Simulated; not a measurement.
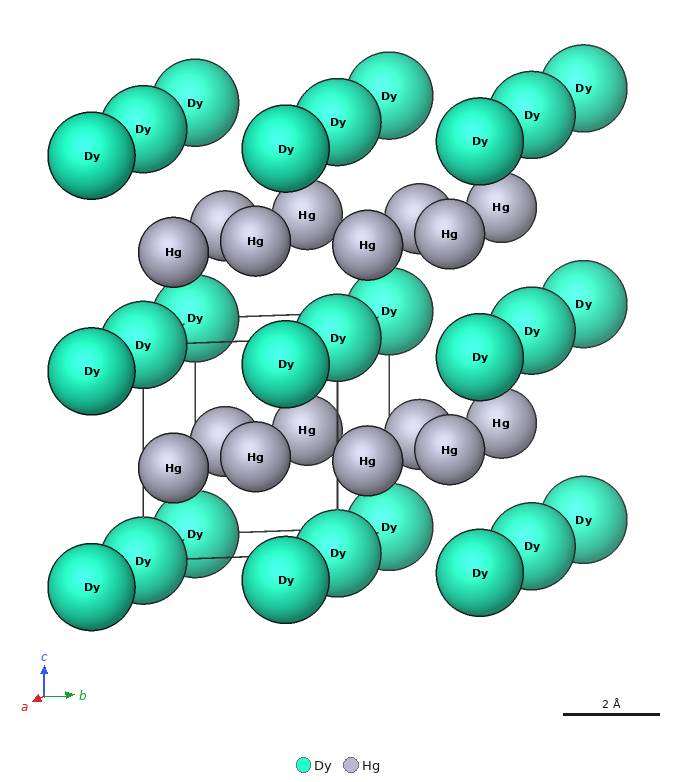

Fig. 1: The structure (spheres-only view of the cell of the calculation, repeated 2 × 2 × 2, seen slightly off an axis). An atom can appear more than once, as a periodic image.

# Run report: DyHg₂, single-point calculation

The run: single-point calculation of DyHg₂ (P6/mmm, 3 atoms in the cell). Method and program: DFT, LDA, paw_fr, spin-orbit coupling, Ueff = 1 eV on Dy f.

The structure was built on a prototype by a generator; it need not be a known phase. The run did not end well.

### Input file
```yaml
crystal:
  lattice:
    - [4.206782715751, 0.0, 0.0]
    - [-2.103391357876, 3.643180700042, 0.0]
    - [0.0, 0.0, 4.554944733]
  atoms:
    - { symbol: Dy, position: [0.0, 0.0, 0.0], spin: 5.0, spin_axis: [0, 0, 1] }
    - { symbol: Hg, position: [0.3333333333333, 0.6666666666667, 0.5] }
    - { symbol: Hg, position: [0.6666666666667, 0.3333333333333, 0.5] }
basis:
  ecutwfc: 420
  ecutrho_ratio: 4
kpoints:
  mp_grid: { grid: [8, 8, 6] }
hamiltonian:
  xc: lda
  hubbard: { sites: [{ species: Dy, l: f, u_eff: 1.0 }], double_counting: amf }
  pseudopotentials: { kind: paw_fr }
scf:
  occupations: { method: gaussian, width: 0.05 }
output:
  forces: true
  stress: true
magnetization:
  noncollinear: true
  spin_orbit: true
```

Machine: 4 threads of Arm Neoverse V1, 24 GiB of memory available, shared host.

Run as:
```bash
dft run input.yaml --threads 4 --pin off --max-ram 9216MiB --backend cpu --events-out ev --progress --plain --runs-dir out
```

### The program's output
```
Warning: output.stress: scf.convergence.dr2_threshold = 1e-7 eV (the SCF's general default) is looser than the 3e-10 eV advised for a printed stress (1e-10 eV for each atom of the cell: 3). What an SCF threshold leaves in a stress goes as its square root, and in the free energy as the threshold itself, and one threshold admits the most on a small cell: of the crystals measured, under no hybrid functional and no lock of the moments, on runs that ended without the residual-converged pass, on stresses that held no estimate of that error, the worst erred by over 100 MPa in a component at 1e-7 eV an atom and by under 5 at 1e-10. Set scf.convergence.dr2_threshold to 3e-10 eV or tighter. The threshold is an SCF's pass mark: one that does not reach it within its budget of iterations ends unconverged, or closes short of it on a stop that the run arms, and scf.convergence.dr2_threshold's page says what that costs each kind of run
Dy: projections on atomic orbitals take those of the free atom [Kr 4d10] 4f10 5s2 5p6 5d0 6s2, of charge +0.00 (hamiltonian.pseudopotentials.projection_atoms); the dataset's partial waves leave at most 3.6e-4 of an orbital's norm unspanned inside its sphere
Hg: projections on atomic orbitals take those of the free atom [Kr 4d10 4f14] 5s2 5p6 5d10 6s2, of charge +0.00 (hamiltonian.pseudopotentials.projection_atoms); the dataset's partial waves leave at most 5.5e-6 of an orbital's norm unspanned inside its sphere
Engine: dft, aarch64-unknown-linux-gnu
Pseudopotentials: kind: paw_fr
Pseudopotential: Dy, paw_fr, valence charge 20, recommended cutoff 420 eV (normal), Dy.paw#standard-fr
Pseudopotential: Hg, paw_fr, valence charge 20, recommended cutoff 420 eV (normal), Hg.paw#standard-fr
Functional definition: SPW92
  exchange = slater_x
  correlation = pw_c
Crystal: 3 atoms, lattice volume = 69.809 Å³
Basis set: ecut = 420 eV, 1377 PW (Γ)
Bands: 72, of which v1, the nominal top of the filled ones, is band 60 counted from 1 (59 counted from 0)
Symmetry: 12 space group operations + 12 with time reversal
Magnetic group: BNS 191.240 (UNI 1470), of the structure as read, at distance tolerance 4.1e-5 Å
k-points: 40 of 384 (time reversal used)
Projection manifold: j_resolved (fully-relativistic pseudo-atomic orbitals)
Non-local potential: Dy, projectors of the file, l = 0: 3, l = 1: 4, l = 2: 4, l = 3: 6
Non-local potential: Hg, projectors of the file, l = 0: 3, l = 1: 4, l = 2: 4, l = 3: 2
PAW form: soft (Blöchl's): semilocal exchange-correlation on the pseudo side does not see the compensation charge
PAW frozen core: Dy, regenerated for the run's functional, and the local potential with it (the file was generated under x = pbe(κ = 0.804, μ = 0.2195149727645171), c = pbe(β = 0.06672455060314922))
PAW frozen core: Hg, regenerated for the run's functional, and the local potential with it (the file was generated under x = pbe(κ = 0.804, μ = 0.2195149727645171), c = pbe(β = 0.06672455060314922))
PAW one-centre angular grid: Dy, 590 points (default); XC on 64 Gauss nodes
PAW one-centre angular grid: Hg, 590 points (default); XC on 64 Gauss nodes
Initial density: superposition of atomic densities (chi_scale 0.1, normalization cell, long waves kept (reshape's long-wave potential 0.00 eV rms))
Starting moments: Σ|m| = 5 μB on 1 of 3 sites
Initial wavefunctions: pseudopotential atomic-orbital guess
Functional: x = slater, c = lda
SCF iter   1: F=—  HF=-37532.817748 eV  |F-HF|=—  |Δ(HF+E_count)|=         —  Δρ=5.25e-1  dr2=2.10e2  dr2_m=1.48e1  ethr=3.10e-3  |M|=5.89e-1 ∫|m|=7.44e-1 μB  |m|>n=0.0e0 m-floor=0.0e0 τ_xc=3.0e-33  β_m=0.30  ⟨swp⟩=5.4  Hψ=13810  notcnv=0  defer=2
preconditioner: auto → Kerker (q_TF=auto, 2.660 Å⁻¹)  [metal: Δε(μ)=0.000 eV  Ē_g=8.507 eV  σ=0.050 eV  W_gap=0.00  n_scr=20 (ndim 8)  ℏωp=28.8 eV  f_vac=0.000  D(μ)=12.51/eV (n_scr^D=212)]
spin=Noncollinear: Kerker preconditioning applied to the charge; magnetization (m_x, m_y, m_z) channels mix plain (no charge-response kernel on spin).
SCF iter   2: F=—  HF=-37587.884346 eV  |F-HF|=—  |Δ(HF+E_count)|=    5.51e1  Δρ=1.27e0  dr2=8.53e2  dr2_m=1.03e1  ethr=3.10e-3  |M|=1.06e0 ∫|m|=1.06e0 μB  |m|>n=0.0e0 m-floor=0.0e0 τ_xc=7.2e-21  β_m=0.30  ⟨swp⟩=12.7  Hψ=11201  notcnv=0  defer=278
SCF iter   3: F=—  HF=-37524.877950 eV  |F-HF|=—  |Δ(HF+E_count)|=    6.30e1  Δρ=3.44e-1  dr2=4.57e0  dr2_m=1.90e1  ethr=3.10e-3  |M|=4.61e0 ∫|m|=4.62e0 μB  |m|>n=0.0e0 m-floor=0.0e0 τ_xc=4.1e-20  β_m=1.00  ⟨swp⟩=5.8  Hψ=8559  notcnv=0  defer=179
SCF iter   4: F=—  HF=-37522.384433 eV  |F-HF|=—  |Δ(HF+E_count)|=    2.49e0  Δρ=3.06e-1  dr2=6.16e1  dr2_m=1.15e1  ethr=3.10e-3  |M|=2.14e0 ∫|m|=2.21e0 μB  |m|>n=7.3e-4 m-floor=0.0e0 τ_xc=3.3e-19  β_m=0.30  ⟨swp⟩=4.5  Hψ=6448  notcnv=0  defer=149
SCF iter   5: F=—  HF=-37523.639454 eV  |F-HF|=—  |Δ(HF+E_count)|=    1.26e0  Δρ=9.59e-2  dr2=6.81e0  dr2_m=5.97e-2  ethr=3.10e-3  |M|=3.52e0 ∫|m|=3.54e0 μB  |m|>n=0.0e0 m-floor=0.0e0 τ_xc=4.6e-19  β_m=1.00  ⟨swp⟩=3.5  Hψ=5792  notcnv=0  defer=164
SCF iter   6: F=—  HF=-37525.774401 eV  |F-HF|=—  |Δ(HF+E_count)|=    2.13e0  Δρ=2.76e-1  dr2=2.98e1  dr2_m=1.22e1  ethr=3.10e-3  |M|=5.51e0 ∫|m|=5.54e0 μB  |m|>n=0.0e0 m-floor=0.0e0 τ_xc=3.8e-19  β_m=1.00  ⟨swp⟩=3.7  Hψ=5906  notcnv=0  defer=140
SCF iter   7: F=—  HF=-37520.415054 eV  |F-HF|=—  |Δ(HF+E_count)|=    5.36e0  Δρ=9.51e-2  dr2=5.44e0  dr2_m=6.46e-1  ethr=3.10e-3  |M|=5.05e0 ∫|m|=5.07e0 μB  |m|>n=7.3e-4 m-floor=0.0e0 τ_xc=8.1e-19  β_m=0.30  ⟨swp⟩=3.1  Hψ=5737  notcnv=0  defer=170
SCF iter   8: F=—  HF=-37524.160866 eV  |F-HF|=—  |Δ(HF+E_count)|=    3.75e0  Δρ=1.52e-1  dr2=1.48e1  dr2_m=6.96e-2  ethr=3.10e-3  |M|=5.50e0 ∫|m|=5.55e0 μB  |m|>n=3.5e-5 m-floor=0.0e0 τ_xc=6.6e-19  β_m=1.00  ⟨swp⟩=2.6  Hψ=5473  notcnv=0  defer=172
SCF iter   9: F=—  HF=-37524.451378 eV  |F-HF|=—  |Δ(HF+E_count)|=   2.91e-1  Δρ=7.22e-2  dr2=2.06e0  dr2_m=8.37e-1  ethr=3.10e-3  |M|=5.03e0 ∫|m|=5.04e0 μB  |m|>n=0.0e0 m-floor=0.0e0 τ_xc=5.5e-19  β_m=0.30  ⟨swp⟩=3.0  Hψ=5208  notcnv=0  defer=165
SCF iter  10: F=—  HF=-37524.978651 eV  |F-HF|=—  |Δ(HF+E_count)|=   5.27e-1  Δρ=5.86e-2  dr2=1.33e0  dr2_m=5.52e-1  ethr=3.10e-3  |M|=4.98e0 ∫|m|=4.99e0 μB  |m|>n=0.0e0 m-floor=0.0e0 τ_xc=5.3e-19  β_m=0.30  ⟨swp⟩=2.3  Hψ=4078  notcnv=0  defer=147
SCF iter  11: F=—  HF=-37525.489504 eV  |F-HF|=—  |Δ(HF+E_count)|=   5.11e-1  Δρ=1.70e-1  dr2=5.71e0  dr2_m=4.60e0  ethr=2.22e-3  |M|=3.82e0 ∫|m|=3.86e0 μB  |m|>n=0.0e0 m-floor=0.0e0 τ_xc=5.3e-19  β_m=0.30  ⟨swp⟩=3.0  Hψ=3991  notcnv=0  defer=147
SCF iter  12: F=—  HF=-37525.508590 eV  |F-HF|=—  |Δ(HF+E_count)|=   1.91e-2  Δρ=5.61e-2  dr2=6.48e-1  dr2_m=4.85e-1  ethr=2.22e-3  |M|=4.47e0 ∫|m|=4.48e0 μB  |m|>n=0.0e0 m-floor=0.0e0 τ_xc=4.0e-19  β_m=0.30  ⟨swp⟩=2.6  Hψ=4250  notcnv=0  defer=156
SCF iter  13: F=—  HF=-37525.938292 eV  |F-HF|=—  |Δ(HF+E_count)|=   4.30e-1  Δρ=8.30e-2  dr2=2.33e0  dr2_m=7.54e-1  ethr=1.08e-3  |M|=4.05e0 ∫|m|=4.10e0 μB  |m|>n=0.0e0 m-floor=0.0e0 τ_xc=3.4e-19  β_m=0.30  ⟨swp⟩=2.1  Hψ=4833  notcnv=0  defer=155
Mixer restart at iter 13: flushing history
spin-set hold released at iteration 13 (site moments contracting): the magnetisation degrees of freedom join the quasi-Newton model from the next iteration; the mixer history was flushed
SCF iter  14: F=—  HF=-37526.612142 eV  |F-HF|=—  |Δ(HF+E_count)|=   6.74e-1  Δρ=2.04e-1  dr2=2.43e1  dr2_m=4.67e0  ethr=1.08e-3  |M|=5.85e0 ∫|m|=5.89e0 μB  |m|>n=0.0e0 m-floor=0.0e0 τ_xc=2.9e-19  β_m=0.13  ⟨swp⟩=5.1  Hψ=5831  notcnv=0  defer=155  recentre
SCF iter  15: F=—  HF=-37525.549289 eV  |F-HF|=—  |Δ(HF+E_count)|=    1.06e0  Δρ=7.00e-2  dr2=1.77e0  dr2_m=5.40e-1  ethr=1.08e-3  |M|=4.11e0 ∫|m|=4.15e0 μB  |m|>n=0.0e0 m-floor=0.0e0 τ_xc=3.1e-19  β_m=0.03  ⟨swp⟩=4.8  Hψ=6142  notcnv=0  defer=186
SCF iter  16: F=—  HF=-37525.397412 eV  |F-HF|=—  |Δ(HF+E_count)|=   1.52e-1  Δρ=4.87e-2  dr2=1.04e0  dr2_m=1.26e-1  ethr=1.08e-3  |M|=4.90e0 ∫|m|=4.90e0 μB  |m|>n=0.0e0 m-floor=0.0e0 τ_xc=2.9e-19  β_m=0.05  ⟨swp⟩=3.0  Hψ=3809  notcnv=0  defer=165
SCF iter  17: F=—  HF=-37525.356721 eV  |F-HF|=—  |Δ(HF+E_count)|=   4.07e-2  Δρ=4.41e-2  dr2=1.89e-1  dr2_m=3.12e-1  ethr=1.08e-3  |M|=4.45e0 ∫|m|=4.46e0 μB  |m|>n=0.0e0 m-floor=0.0e0 τ_xc=2.8e-19  β_m=0.11  ⟨swp⟩=3.0  Hψ=3939  notcnv=0  defer=164
SCF iter  18: F=—  HF=-37525.426311 eV  |F-HF|=—  |Δ(HF+E_count)|=   6.96e-2  Δρ=4.85e-2  dr2=4.14e-1  dr2_m=3.79e-1  ethr=3.15e-4  |M|=4.75e0 ∫|m|=4.76e0 μB  |m|>n=0.0e0 m-floor=0.0e0 τ_xc=2.8e-19  β_m=0.24  ⟨swp⟩=2.3  Hψ=4628  notcnv=0  defer=158
SCF iter  19: F=—  HF=-37525.536356 eV  |F-HF|=—  |Δ(HF+E_count)|=   1.10e-1  Δρ=4.25e-2  dr2=2.69e-1  dr2_m=2.92e-1  ethr=3.15e-4  |M|=4.55e0 ∫|m|=4.56e0 μB  |m|>n=0.0e0 m-floor=0.0e0 τ_xc=3.0e-19  β_m=0.43  ⟨swp⟩=3.0  Hψ=3716  notcnv=0  defer=158
SCF iter  20: F=—  HF=-37525.691748 eV  |F-HF|=—  |Δ(HF+E_count)|=   1.55e-1  Δρ=5.56e-2  dr2=1.47e0  dr2_m=5.02e-1  ethr=3.15e-4  |M|=4.24e0 ∫|m|=4.27e0 μB  |m|>n=0.0e0 m-floor=0.0e0 τ_xc=3.5e-19  β_m=0.71  ⟨swp⟩=2.6  Hψ=3824  notcnv=0  defer=161
SCF iter  21: F=—  HF=-37525.746096 eV  |F-HF|=—  |Δ(HF+E_count)|=   5.43e-2  Δρ=6.52e-2  dr2=2.27e0  dr2_m=6.52e-1  ethr=3.15e-4  |M|=4.10e0 ∫|m|=4.13e0 μB  |m|>n=0.0e0 m-floor=0.0e0 τ_xc=3.2e-19  β_m=0.55  ⟨swp⟩=1.2  Hψ=2791  notcnv=0  defer=161
SCF iter  22: F=—  HF=-37525.718875 eV  |F-HF|=—  |Δ(HF+E_count)|=   2.72e-2  Δρ=4.22e-2  dr2=6.54e-1  dr2_m=2.92e-1  ethr=3.15e-4  |M|=4.34e0 ∫|m|=4.36e0 μB  |m|>n=0.0e0 m-floor=0.0e0 τ_xc=2.8e-19  β_m=0.47  ⟨swp⟩=3.0  Hψ=3860  notcnv=0  defer=161
SCF iter  23: F=—  HF=-37525.680244 eV  |F-HF|=—  |Δ(HF+E_count)|=   3.86e-2  Δρ=4.37e-2  dr2=8.00e-1  dr2_m=3.14e-1  ethr=3.15e-4  |M|=4.27e0 ∫|m|=4.29e0 μB  |m|>n=0.0e0 m-floor=0.0e0 τ_xc=3.2e-19  β_m=0.20  ⟨swp⟩=2.1  Hψ=3646  notcnv=0  defer=176
SCF iter  24: F=—  HF=-37525.634286 eV  |F-HF|=—  |Δ(HF+E_count)|=   4.60e-2  Δρ=4.17e-2  dr2=7.12e-1  dr2_m=2.84e-1  ethr=3.15e-4  |M|=4.25e0 ∫|m|=4.28e0 μB  |m|>n=0.0e0 m-floor=0.0e0 τ_xc=3.3e-19  β_m=0.09  ⟨swp⟩=2.6  Hψ=3001  notcnv=0  defer=176
SCF iter  25: F=—  HF=-37525.627376 eV  |F-HF|=—  |Δ(HF+E_count)|=   6.91e-3  Δρ=6.21e-2  dr2=2.27e0  dr2_m=3.89e-1  ethr=3.15e-4  |M|=5.03e0 ∫|m|=5.04e0 μB  |m|>n=0.0e0 m-floor=0.0e0 τ_xc=3.3e-19  β_m=0.24  ⟨swp⟩=3.2  Hψ=5736  notcnv=0  defer=177
SCF iter  26: F=—  HF=-37525.678315 eV  |F-HF|=—  |Δ(HF+E_count)|=   5.09e-2  Δρ=4.73e-2  dr2=1.15e0  dr2_m=2.30e-1  ethr=3.15e-4  |M|=4.89e0 ∫|m|=4.90e0 μB  |m|>n=0.0e0 m-floor=0.0e0 τ_xc=3.8e-19  β_m=0.19  ⟨swp⟩=3.0  Hψ=4271  notcnv=0  defer=177
SCF iter  27: F=—  HF=-37525.625953 eV  |F-HF|=—  |Δ(HF+E_count)|=   5.24e-2  Δρ=8.36e-3  dr2=2.18e-2  dr2_m=3.22e-3  ethr=3.15e-4  |M|=4.56e0 ∫|m|=4.57e0 μB  |m|>n=0.0e0 m-floor=0.0e0 τ_xc=4.1e-19  β_m=0.59  ⟨swp⟩=2.6  Hψ=3353  notcnv=0  defer=177
SCF iter  28: F=—  HF=-37525.631098 eV  |F-HF|=—  |Δ(HF+E_count)|=   5.15e-3  Δρ=1.66e-2  dr2=1.53e-1  dr2_m=2.77e-2  ethr=3.64e-5  |M|=4.64e0 ∫|m|=4.66e0 μB  |m|>n=0.0e0 m-floor=0.0e0 τ_xc=4.6e-19  β_m=0.73  ⟨swp⟩=2.9  Hψ=5134  notcnv=0  defer=178  recentre
```

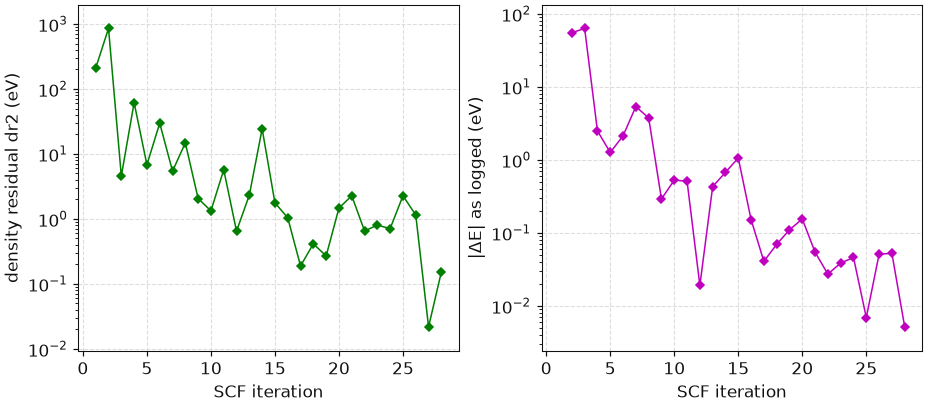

Fig. 2: Convergence of the self-consistent field: density residual dr2 and size of the energy change against the SCF iteration. The run ended after 28 iterations.

```
Error: SIGTERM received: cancelled by the caller after 28 completed SCF iterations
```

### Outcome

| quantity | value |
| --- | --- |
| outcome | stopped at the time limit |
| space group (tolerance 0.01 Å) | P6/mmm (191) |
| wall time | 50 s (CPU time 3.2 min) |
| peak memory | 1.1 GiB |

Settings chosen away from the usual ones: hamiltonian.pseudopotentials = {"kind": "paw_fr"}, magnetization = {"noncollinear": true, "spin_orbit": true}, hamiltonian.hubbard = {"sites": [{"species": "Dy", "l": "f", "u_eff": 1.0}], "double_counting": "amf"}. The run was cut off by its time limit, so the output is incomplete. Warnings of the run: the SCF threshold is looser than advised for the printed stress; cancelled by the caller after 28 completed SCF iterations.
